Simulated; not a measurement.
# W/SiC/NbN, plane by plane

A film of SiC between W and NbN, with empty space beyond the electrodes. The atoms were relaxed with PBE.

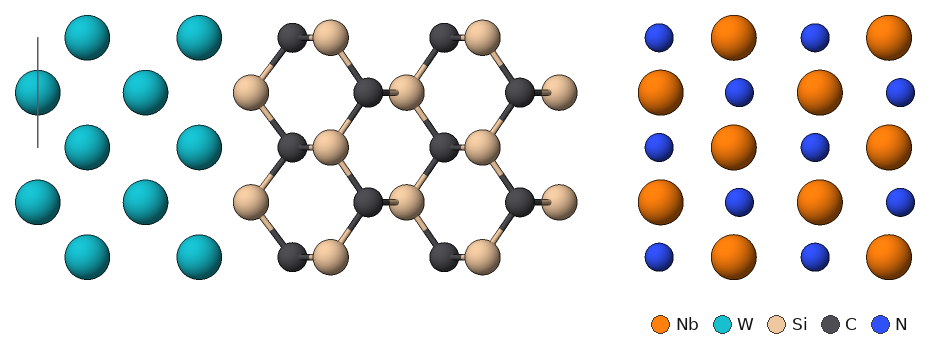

SiC has the zinc-blende structure here. Left to right the picture shows four planes of W, nine planes that each hold Si or C, and four planes of NbN. From its first to its last plane the SiC film measures 8.81 Å. Next to it the electrodes' nearest planes stand 1.48 Å away on the left and 2.87 Å on the right. To share one net in the plane, the materials are stretched (+) or compressed (−) along the interface: W by −1.1 %, SiC by +1.2 % and NbN by +0.3 %.

```
plane         atoms  distance to the next (Å)
    1           1 W                      1.41
    2           1 W                      1.66
    3           1 W                      1.53
    4           1 W                      1.48
    5          1 Si                      1.18
    6           1 C                      1.09
    7          1 Si                      1.07
    8           1 C                      1.09
    9          1 Si                      1.08
   10           1 C                      1.09
   11          1 Si                      1.07
   12           1 C                      1.12
   13          1 Si                      2.87
   14  1 N and 1 Nb                      2.19
   15  1 N and 1 Nb                      2.31
   16  1 N and 1 Nb                      2.21
   17  1 N and 1 Nb
```

Measured cost: 4.9 min on 4 threads of Arm Neoverse V1, shared host (relaxation of atoms, PBE, Nb4Si5W4C4N4, 21 atoms, k-mesh 8×8×1, cutoff 420 eV).
